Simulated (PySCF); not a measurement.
```xyz
15
charge 0, multiplicity 1
Si   -3.0381    1.5011    1.1422
C    -2.2283   -0.2298    0.6964
Si   -0.7975   -0.1674   -0.8700
O     0.3409    0.7296   -0.3534
Si    1.5835    1.7268    0.4138
Br    3.1296    0.3713    1.1409
H    -2.3054    1.5911    2.4306
H    -4.4061    1.0890    1.7504
H    -3.0469    2.5536   -0.1006
H    -3.0398   -1.0259    0.6998
H    -1.6364   -0.3453    1.5611
H    -0.5471   -1.6249   -1.0133
H    -1.5223    0.2582   -1.9979
H     1.6539    2.6374   -0.9696
H     0.7545    2.2572    1.4817
```

Geometry: a frame of a GFN2-xTB molecular-dynamics simulation, not a minimum.

What structure does this define?

Formula CH9BrOSi3. As SMILES it reads `[SiH3]C[SiH2]O[SiH2]Br`. It has no ring. Among its groups: Si–H bond, Si–O bond. Coordination, clear cases only: 1 C tetrahedral; 1 Si tetrahedral; 1 O linear.

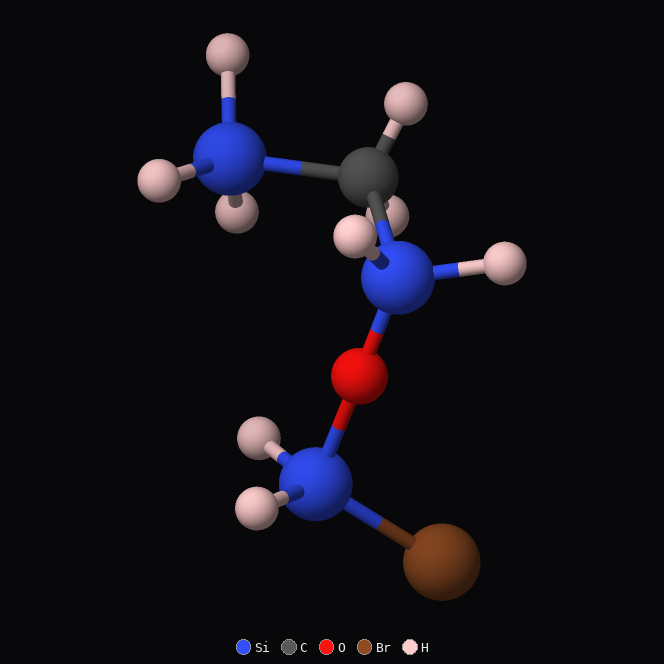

Cost: the PBE0/pcSseg-1 NMR shielding run behind this (15 atoms in its input) took 76 s (wall time) on one thread (processor not recorded).
